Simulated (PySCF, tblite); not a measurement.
# C2H6Mn (sextet): changes of charge

Wanted: changes of charge for C2H6Mn (sextet) (`[CH3][Mn][CH3]`).

Computed with tblite 0.8.0 and PySCF 2.14.0 and routines of our own; the level stands in each step. Atoms count from 0.

## (1) The system as given

9 atoms, charge 0, multiplicity 6; geometry from: start built from the parent or by distance geometry.

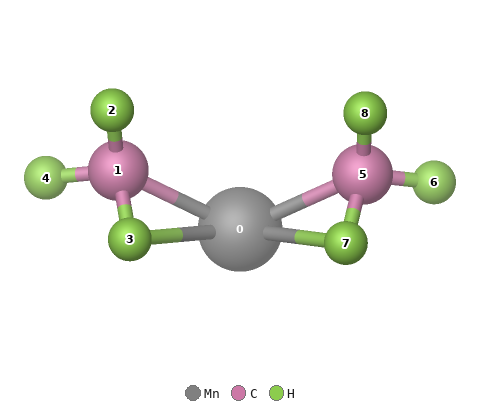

The starting geometry (manganese grey, carbon pink, hydrogen green); sticks join atoms by distance alone.

## (2) Relaxing the molecule with GFN2-xTB

The job: settings as JSON, then the geometry in Å.

```
{"job": {"kind": "relax", "xc": "GFN2-xTB", "basis": "xTB"}, "charge": 0, "multiplicity": 6}
Mn    -0.667900    -0.982400    -0.052600
C     -0.142800     0.023300     1.661900
H      0.177900     1.050600     1.788900
H      0.812800    -0.589600     1.457400
H     -0.556100    -0.314200     2.646300
C     -0.122800     0.159200    -1.689300
H     -0.509700    -0.070100    -2.676400
H      0.844200    -0.467100    -1.505500
H      0.191400     1.202200    -1.681100
```

On the command line:

```console
> OMP_NUM_THREADS=1 python redox_run.py task.json out
```

The driver reads the jobs from task.json and runs them one after another.

Log:

```text
step      E/eV     max force
  0    -270.22513    0.886
  1    -270.24101    0.236
  2    -270.24359    0.172
  3    -270.24496    0.137
  4    -270.24607    0.071
  5    -270.24642    0.054
  6    -270.24661    0.028
  7    -270.24667    0.024
  8    -270.24671    0.020
  9    -270.24678    0.028
 10    -270.24685    0.030
 11    -270.24689    0.020
 12    -270.24692    0.016
 13    -270.24694    0.012
 14    -270.24695    0.012
 15    -270.24696    0.007
```

Relaxation path:

| step | energy from step 0 (eV) | largest force (eV/Å) |
| --- | --- | --- |
| 0 | 0.0000 | 0.8858 |
| 1 | -0.0159 | 0.2359 |
| 2 | -0.0185 | 0.1720 |
| 3 | -0.0198 | 0.1374 |
| 4 | -0.0209 | 0.0709 |
| 5 | -0.0213 | 0.0538 |
| 6 | -0.0215 | 0.0284 |
| 7 | -0.0215 | 0.0238 |
| 8 | -0.0216 | 0.0202 |
| 9 | -0.0217 | 0.0277 |
| 10 | -0.0217 | 0.0299 |
| 11 | -0.0218 | 0.0196 |
| 12 | -0.0218 | 0.0163 |
| 13 | -0.0218 | 0.0122 |
| 14 | -0.0218 | 0.0122 |
| 15 | -0.0218 | 0.0073 |

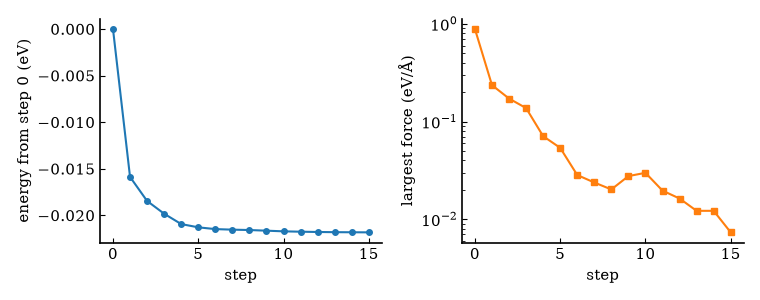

Energy and force, step by step.

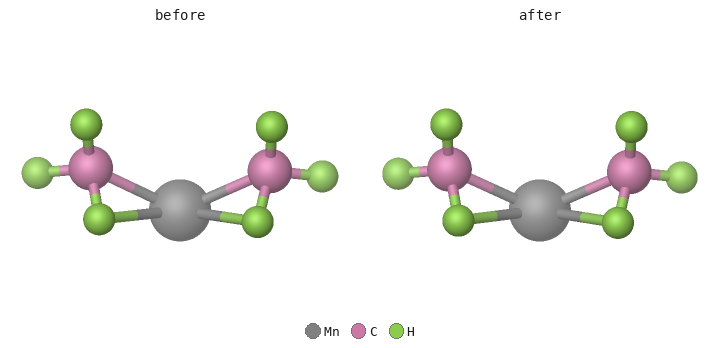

The geometry before (left) and after (right).

Distances of close pairs at the start and the end, largest changes first:

| bond | before (Å) | after (Å) | change (Å) |
| --- | --- | --- | --- |
| C1–H4 | 1.120 | 1.089 | -0.031 |
| C5–H7 | 1.167 | 1.151 | -0.016 |
| Mn0–H3 | 2.151 | 2.166 | +0.015 |
| Mn0–C1 | 2.056 | 2.070 | +0.014 |
| Mn0–H7 | 2.159 | 2.170 | +0.011 |
| C1–H2 | 1.084 | 1.088 | +0.005 |
| C5–H6 | 1.085 | 1.089 | +0.004 |
| C1–H3 | 1.154 | 1.151 | -0.002 |

The next job starts from the end point, and lists it.

## (3) Infrared spectrum with GFN2-xTB

The job: settings as JSON, then the geometry in Å.

```
{"job": {"kind": "ir", "xc": "GFN2-xTB", "basis": "xTB"}, "charge": 0, "multiplicity": 6}
Mn    -0.681480    -0.975280    -0.052657
C     -0.130590     0.017026     1.678681
H      0.162453     1.060094     1.782787
H      0.816794    -0.601533     1.466400
H     -0.549788    -0.312264     2.628201
C     -0.106570     0.161051    -1.685296
H     -0.506166    -0.075512    -2.669778
H      0.839598    -0.472116    -1.516903
H      0.182863     1.210511    -1.681784
```

Log:

```text
mode    cm-1     km/mol
  1     121.1      0.81
  2     175.4      0.04
  3     247.2      0.37
  4     277.9      0.44
  5     311.3     90.81
  6     359.7     86.32
  7     430.2     44.85
  8     464.0     26.44
  9     513.3     62.27
 10    1073.3    299.75
 11    1117.2    115.79
 12    1373.8      1.93
 13    1380.8      5.50
 14    1461.9      5.10
 15    1468.0      2.38
 16    2366.4    201.38
 17    2370.2    105.13
 18    2999.8     49.43
 19    3006.8     31.32
 20    3015.6      9.71
 21    3017.9     11.21
ZPE 164.797  H(298)-E 184.736  G(298)-E 83.898 kJ/mol  S 338.21 J/(mol K)
```

The strongest bands and the atoms that carry them (share of the mass-weighted mode):

| cm⁻¹ | km/mol | atoms |
| --- | --- | --- |
| 311 | 90.8 | H8 20 %, H2 19 %, H4 13 %, H6 13 % |
| 360 | 86.3 | H8 20 %, H2 20 %, H4 17 %, H6 16 % |
| 513 | 62.3 | H3 26 %, H7 24 %, H4 13 %, H6 13 % |
| 1073 | 299.8 | H7 16 %, H3 15 %, H6 13 %, H8 13 % |
| 1117 | 115.8 | H3 18 %, H7 17 %, H2 13 %, H8 12 % |
| 2366 | 201.4 | H3 90 % |
| 2370 | 105.1 | H7 90 % |
| 3000 | 49.4 | H4 73 %, H6 17 % |

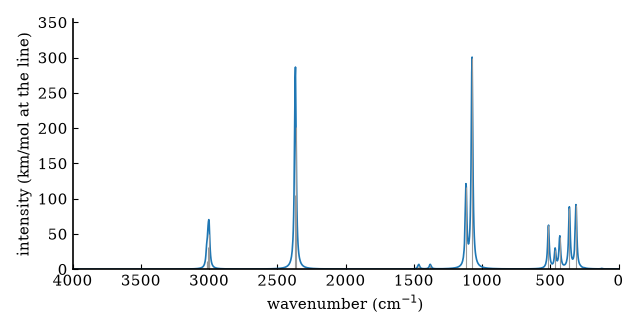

The infrared spectrum from these modes, unscaled. Lines are broadened to a width of 14 cm⁻¹ (Lorentzian).

## (4) Optimising the geometry at PBE-D3(BJ)/def2-SVP

Settings changed since step 3:

```diff
@@ -1,2 +1,2 @@
-{"job": {"kind": "ir", "xc": "GFN2-xTB", "basis": "xTB"}, "charge": 0, "multiplicity": 6}
+{"job": {"xc": "PBE", "basis": "def2-SVP", "d3": "d3bj", "grid": 1, "kind": "geom"}, "charge": 0, "multiplicity": 6}
 Mn    -0.681480    -0.975280    -0.052657
```

Log:

```text
step   0  E = -1230.18452437  max force = 0.036732
step   1  E = -1230.20356876  max force = 0.021264
step   2  E = -1230.20970683  max force = 0.018226
step   3  E = -1230.22160312  max force = 0.013072
step   4  E = -1230.22360141  max force = 0.005507
step   5  E = -1230.22455366  max force = 0.005956
step   6  E = -1230.22494906  max force = 0.004519
step   7  E = -1230.22520726  max force = 0.003394
step   8  E = -1230.22571824  max force = 0.005281
step   9  E = -1230.22589457  max force = 0.003718
step  10  E = -1230.22598983  max force = 0.001871
step  11  E = -1230.22603869  max force = 0.001302
step  12  E = -1230.22606302  max force = 0.000837
step  13  E = -1230.22607616  max force = 0.000428
optimisation converged
```

Run time: 93 s. Hardware: 1 thread of Arm Neoverse V2, shared host.

Relaxation path:

| step | energy from step 0 (eV) | largest force component (eV/Å) |
| --- | --- | --- |
| 0 | 0.0000 | 1.8888 |
| 1 | -0.5182 | 1.0934 |
| 2 | -0.6852 | 0.9372 |
| 3 | -1.0090 | 0.6722 |
| 4 | -1.0633 | 0.2832 |
| 5 | -1.0893 | 0.3063 |
| 6 | -1.1000 | 0.2324 |
| 7 | -1.1070 | 0.1745 |
| 8 | -1.1209 | 0.2716 |
| 9 | -1.1257 | 0.1912 |
| 10 | -1.1283 | 0.0962 |
| 11 | -1.1297 | 0.0670 |
| 12 | -1.1303 | 0.0430 |
| 13 | -1.1307 | 0.0220 |

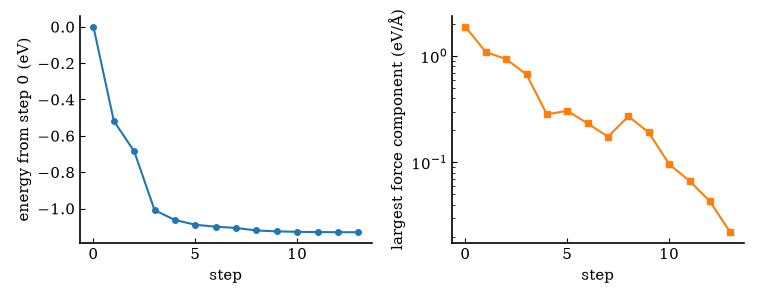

Energy and force, step by step.

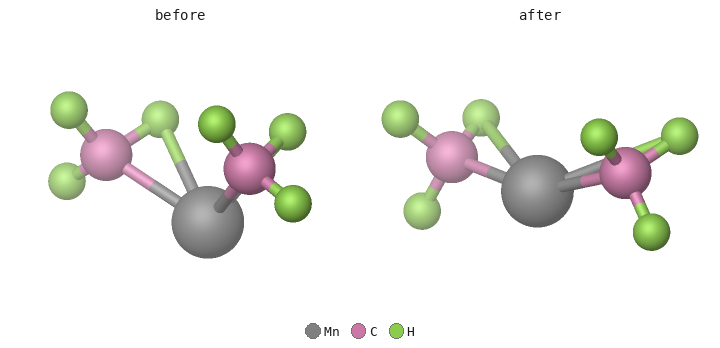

Before and after, at one scale.

Close pairs (by a distance rule), those that changed most:

| bond | before (Å) | after (Å) | change (Å) |
| --- | --- | --- | --- |
| Mn0–H3 | 2.166 | 2.675 | +0.508 |
| Mn0–H7 | 2.170 | 2.674 | +0.503 |
| C1–H3 | 1.151 | 1.114 | -0.037 |
| C5–H7 | 1.151 | 1.114 | -0.037 |
| C1–H2 | 1.088 | 1.114 | +0.025 |
| C5–H8 | 1.089 | 1.114 | +0.025 |
| C5–H6 | 1.089 | 1.113 | +0.025 |
| C1–H4 | 1.089 | 1.113 | +0.024 |

The end geometry stands in the next job.

| at the end point | value |
| --- | --- |
| point group (found at 0.08 Å tolerance) | C2v |
| rotational constants (GHz, main isotopes) | 50.327, 3.708, 3.612 |
| dipole moment (D) | 0.96 |
| ⟨S²⟩ | 8.771 |

## (5) Single point (C2H6Mn (sextet)): B3LYP-D3(BJ)/ma-def2-SVP

Geometry: PBE-D3(BJ)/def2-SVP.

The job: settings as JSON, then the geometry in Å.

```
{"job": {"kind": "sp", "xc": "B3LYP", "basis": "ma-def2-SVP", "d3": "d3bj", "grid": 2}, "charge": 0, "multiplicity": 6}
Mn    -0.392910    -0.185946    -0.015480
C     -0.014251    -0.110707     2.005883
H      0.130820     0.937660     2.352815
H      0.919735    -0.659348     2.266184
H     -0.824334    -0.549040     2.631280
C     -0.015029     0.097451    -2.017737
H     -0.825162    -0.273906    -2.685090
H      0.919626    -0.420345    -2.333161
H      0.129480     1.176141    -2.255268
```

Log:

```text
coarse grid: 32648 points
cycle   1  E = -1220.7606288706  dE =  8.448e+00  |g| = 2.702e+00  |ddm| = 3.596e+01
cycle   2  E = -1191.1755226107  dE =  2.959e+01  |g| = 5.102e+00  |ddm| = 4.088e+01
cycle   3  E = -1219.5642719741  dE = -2.839e+01  |g| = 4.092e+00  |ddm| = 2.367e+01
cycle   4  E = -1221.3074075240  dE = -1.743e+00  |g| = 3.947e+00  |ddm| = 7.356e-01
cycle   5  E = -1220.4273670871  dE =  8.800e-01  |g| = 4.041e+00  |ddm| = 7.025e-01
cycle   6  E = -1220.4583254740  dE = -3.096e-02  |g| = 4.041e+00  |ddm| = 6.355e-01
cycle   7  E = -1220.4101733724  dE =  4.815e-02  |g| = 4.043e+00  |ddm| = 1.569e-01
cycle   8  E = -1220.4070205117  dE =  3.153e-03  |g| = 4.046e+00  |ddm| = 4.699e-01
cycle   9  E = -1220.3378316275  dE =  6.919e-02  |g| = 4.048e+00  |ddm| = 6.260e-01
cycle  10  E = -1139.1087829315  dE =  8.123e+01  |g| = 5.627e+00  |ddm| = 1.317e+02
cycle  11  E = -1215.4904145806  dE = -7.638e+01  |g| = 4.472e+00  |ddm| = 1.308e+02
...
cycle  41  E = -1229.3611923402  dE =  4.627e-01  |g| = 1.522e+00  |ddm| = 4.906e+00
cycle  42  E = -1230.6034938959  dE = -1.242e+00  |g| = 2.111e-01  |ddm| = 1.841e+00
cycle  43  E = -1230.6229280686  dE = -1.943e-02  |g| = 1.187e-01  |ddm| = 7.210e-01
cycle  44  E = -1230.6302521505  dE = -7.324e-03  |g| = 2.964e-02  |ddm| = 1.447e-01
cycle  45  E = -1230.6307967679  dE = -5.446e-04  |g| = 6.086e-03  |ddm| = 6.251e-02
cycle  46  E = -1230.6308357840  dE = -3.902e-05  |g| = 1.701e-03  |ddm| = 2.325e-02
cycle  47  E = -1230.6308384865  dE = -2.703e-06  |g| = 4.735e-04  |ddm| = 5.650e-03
cycle  48  E = -1230.6308387525  dE = -2.660e-07  |g| = 1.268e-04  |ddm| = 1.695e-03
cycle  49  E = -1230.6308387759  dE = -2.333e-08  |g| = 6.228e-05  |ddm| = 6.040e-04
cycle  50  E = -1230.6308387783  dE = -2.489e-09  |g| = 1.577e-05  |ddm| = 2.039e-04
converged SCF energy = -1230.6308387783
```

Run time: 80 s. Hardware: 1 thread of Arm Neoverse V2, shared host.

Orbitals, density, ELF and potential are computed afterwards from the orbital file.

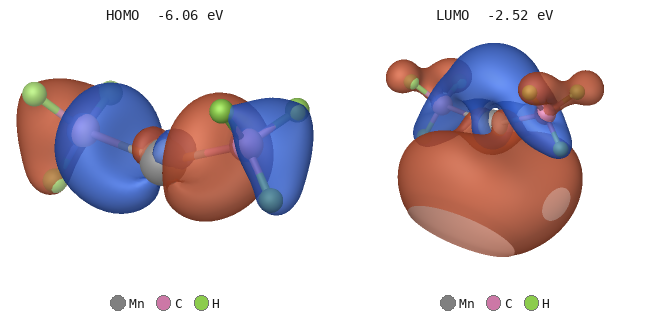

Frontier orbitals at B3LYP/ma-def2-SVP (alpha spin); each surface holds 70 % of the orbital's density, blue and red mark the sign. The LUMO is diffuse and is cut off by the edge of the grid.

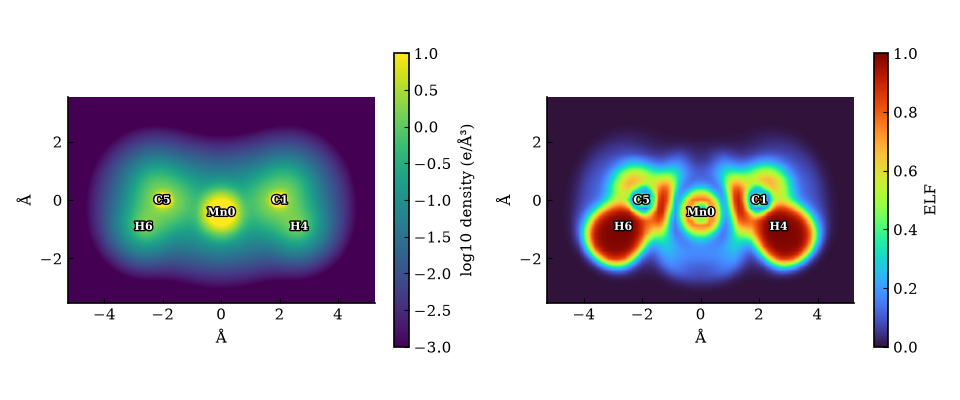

Density (left) and ELF (right) in a plane through or near 5 of the atoms.

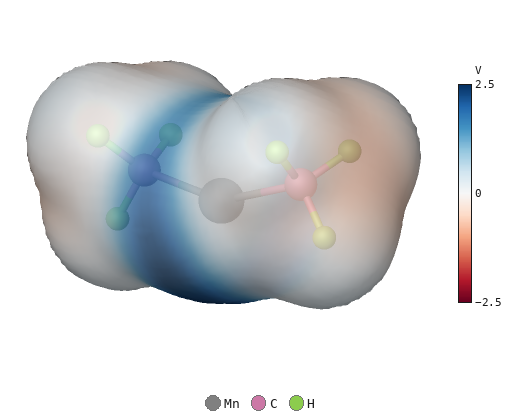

The potential that a unit positive charge feels on the 0.002 e/bohr³ surface, from -0.75 to 2.50 V.

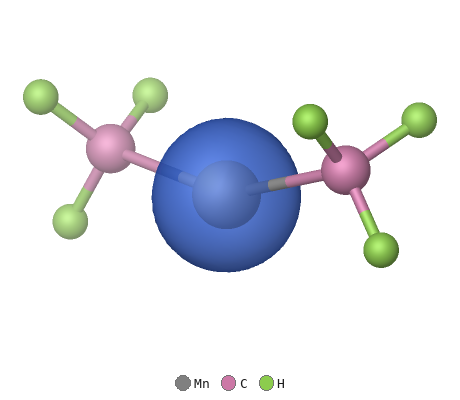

Spin density at ±0.3 e/Å³ (alpha excess blue, beta excess red).

## (6) Single point (C2H6Mn+ (quintet)): B3LYP-D3(BJ)/ma-def2-SVP

Geometry: PBE-D3(BJ)/def2-SVP, that of another charge or spin state.

Settings changed since step 5:

```diff
@@ -1,2 +1,2 @@
-{"job": {"kind": "sp", "xc": "B3LYP", "basis": "ma-def2-SVP", "d3": "d3bj", "grid": 2}, "charge": 0, "multiplicity": 6}
+{"job": {"kind": "sp", "xc": "B3LYP", "basis": "ma-def2-SVP", "d3": "d3bj", "grid": 2}, "charge": 1, "multiplicity": 5}
 Mn    -0.392910    -0.185946    -0.015480
```

Log:

```text
coarse grid: 32648 points
cycle   1  E = -1220.3581416980  dE =  8.851e+00  |g| = 2.706e+00  |ddm| = 3.595e+01
cycle   2  E = -1193.8970669169  dE =  2.646e+01  |g| = 5.032e+00  |ddm| = 4.080e+01
cycle   3  E = -1219.2398558086  dE = -2.534e+01  |g| = 4.090e+00  |ddm| = 2.325e+01
cycle   4  E = -1220.5155995347  dE = -1.276e+00  |g| = 4.000e+00  |ddm| = 7.507e-01
cycle   5  E = -1219.8291518959  dE =  6.864e-01  |g| = 4.056e+00  |ddm| = 1.203e+00
cycle   6  E = -1219.8205818721  dE =  8.570e-03  |g| = 4.062e+00  |ddm| = 1.339e+00
cycle   7  E = -1219.8382436322  dE = -1.766e-02  |g| = 4.062e+00  |ddm| = 1.601e-01
cycle   8  E = -1219.8095619905  dE =  2.868e-02  |g| = 4.061e+00  |ddm| = 4.305e-01
cycle   9  E = -1219.7962705169  dE =  1.329e-02  |g| = 4.061e+00  |ddm| = 1.383e-01
cycle  10  E = -1137.8223292714  dE =  8.197e+01  |g| = 5.423e+00  |ddm| = 4.567e+01
cycle  11  E = -1210.2686622453  dE = -7.245e+01  |g| = 4.798e+00  |ddm| = 4.700e+01
...
cycle  38  E = -1230.2903578712  dE = -1.532e-01  |g| = 1.892e-01  |ddm| = 9.120e-01
cycle  39  E = -1230.3221545902  dE = -3.180e-02  |g| = 5.519e-02  |ddm| = 4.319e-01
cycle  40  E = -1230.3243456327  dE = -2.191e-03  |g| = 4.995e-02  |ddm| = 1.896e-01
cycle  41  E = -1230.3257730315  dE = -1.427e-03  |g| = 2.669e-02  |ddm| = 6.796e-02
cycle  42  E = -1230.3264337589  dE = -6.607e-04  |g| = 5.159e-03  |ddm| = 5.824e-02
cycle  43  E = -1230.3264705989  dE = -3.684e-05  |g| = 1.482e-03  |ddm| = 2.504e-02
cycle  44  E = -1230.3264725463  dE = -1.947e-06  |g| = 3.626e-04  |ddm| = 3.630e-03
cycle  45  E = -1230.3264726868  dE = -1.406e-07  |g| = 1.959e-04  |ddm| = 1.091e-03
cycle  46  E = -1230.3264727205  dE = -3.371e-08  |g| = 7.591e-05  |ddm| = 5.655e-04
cycle  47  E = -1230.3264727231  dE = -2.578e-09  |g| = 4.533e-05  |ddm| = 1.860e-04
converged SCF energy = -1230.3264727231
```

Run time: 74 s. Hardware: 1 thread of Arm Neoverse V2, shared host.

## (7) Optimising the geometry with GFN2-xTB

This step treats C2H6Mn+ (quintet).

The job: settings as JSON, then the geometry in Å.

```
{"job": {"kind": "relax", "xc": "GFN2-xTB", "basis": "xTB"}, "charge": 1, "multiplicity": 5}
Mn    -0.376700    -0.192100    -0.020800
C     -0.025000    -0.102100     1.982900
H      0.148300     0.930000     2.356000
H      0.917200    -0.644700     2.245600
H     -0.827600    -0.552900     2.642600
C     -0.026000     0.095700    -2.026500
H     -0.824700    -0.268100    -2.696100
H      0.931100    -0.411300    -2.328100
H      0.138500     1.169300    -2.256500
```

Log:

```text
step      E/eV     max force
  0    -257.71638    1.606
  1    -257.81926    1.139
  2    -257.96185    1.222
  3    -258.04179    1.213
  4    -258.18530    1.387
  5    -258.23173    1.247
  6    -258.53834    1.570
  7    -258.67314    2.039
  8    -258.84510    1.554
  9    -259.07861    1.364
 10    -259.14281    1.047
 11    -259.32404    1.108
 12    -259.54011    1.439
 13    -259.61751    1.116
 14    -259.69974    0.684
 15    -259.72313    0.461
 16    -259.75578    0.452
 17    -259.77240    0.345
 18    -259.78034    0.346
 19    -259.78865    0.378
 20    -259.80752    0.680
 21    -259.84468    0.943
 22    -259.87974    0.960
 23    -259.90736    0.681
 24    -259.93206    0.275
 25    -259.93867    0.263
 26    -259.94984    0.368
 27    -259.95982    0.377
 28    -259.96645    0.181
 29    -259.96970    0.153
 30    -259.97291    0.159
 31    -259.97658    0.192
 32    -259.98066    0.214
 33    -259.98493    0.201
 34    -259.98980    0.246
 35    -259.99400    0.217
 36    -259.99628    0.140
 37    -259.99746    0.110
 38    -259.99869    0.114
 39    -260.00040    0.151
 40    -260.00239    0.138
 41    -260.00417    0.145
 42    -260.00603    0.180
 43    -260.00931    0.214
 44    -260.01559    0.362
 45    -260.02443    0.447
 46    -260.03554    0.385
 47    -260.04195    0.129
 48    -260.04239    0.107
 49    -260.04344    0.088
 50    -260.04392    0.084
 51    -260.04583    0.100
 52    -260.04808    0.123
 53    -260.05126    0.128
 54    -260.05398    0.142
 55    -260.05607    0.130
 56    -260.05724    0.105
 57    -260.05831    0.083
 58    -260.05908    0.084
 59    -260.05979    0.054
 60    -260.06001    0.037
 61    -260.06014    0.022
 62    -260.06024    0.024
 63    -260.06036    0.029
 64    -260.06047    0.027
 65    -260.06056    0.021
 66    -260.06063    0.014
 67    -260.06066    0.017
 68    -260.06068    0.017
 69    -260.06069    0.008
```

Along the way: (not every step is listed)

| step | energy from step 0 (eV) | largest force (eV/Å) |
| --- | --- | --- |
| 0 | 0.0000 | 1.6058 |
| 1 | -0.1029 | 1.1393 |
| 2 | -0.2455 | 1.2224 |
| 3 | -0.3254 | 1.2132 |
| 4 | -0.4689 | 1.3867 |
| 5 | -0.5154 | 1.2466 |
| 6 | -0.8220 | 1.5703 |
| 7 | -0.9568 | 2.0391 |
| 8 | -1.1287 | 1.5539 |
| 13 | -1.9011 | 1.1157 |
| 18 | -2.0640 | 0.3463 |
| 23 | -2.1910 | 0.6811 |
| 28 | -2.2501 | 0.1815 |
| 33 | -2.2686 | 0.2014 |
| 38 | -2.2823 | 0.1142 |
| 43 | -2.2929 | 0.2138 |
| 48 | -2.3260 | 0.1069 |
| 53 | -2.3349 | 0.1280 |
| 58 | -2.3427 | 0.0838 |
| 63 | -2.3440 | 0.0289 |
| 64 | -2.3441 | 0.0272 |
| 65 | -2.3442 | 0.0211 |
| 66 | -2.3442 | 0.0144 |
| 67 | -2.3443 | 0.0171 |
| 68 | -2.3443 | 0.0171 |
| 69 | -2.3443 | 0.0084 |

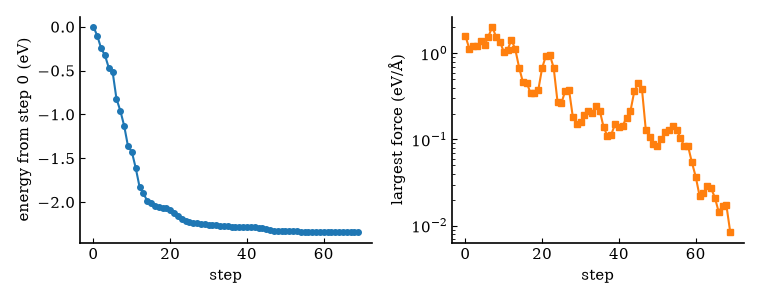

Energy and force, step by step.

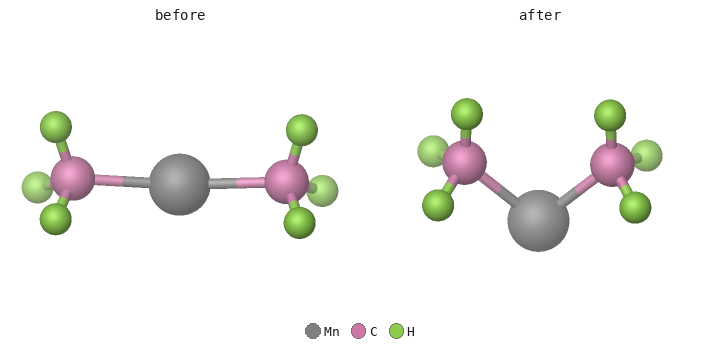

Before and after, at one scale.

Distances of close pairs at the start and the end, largest changes first:

| bond | before (Å) | after (Å) | change (Å) |
| --- | --- | --- | --- |
| Mn0–C5 | 2.056 | 1.925 | -0.131 |
| Mn0–C1 | 2.036 | 1.925 | -0.111 |
| C1–H2 | 1.111 | 1.089 | -0.022 |
| C5–H8 | 1.110 | 1.089 | -0.021 |
| C1–H4 | 1.133 | 1.115 | -0.018 |
| C5–H6 | 1.104 | 1.115 | +0.011 |
| C5–H7 | 1.124 | 1.119 | -0.005 |
| C1–H3 | 1.119 | 1.119 | +0.001 |

The final coordinates are the input of the step that follows.

(Continued in part 2 of 3.)
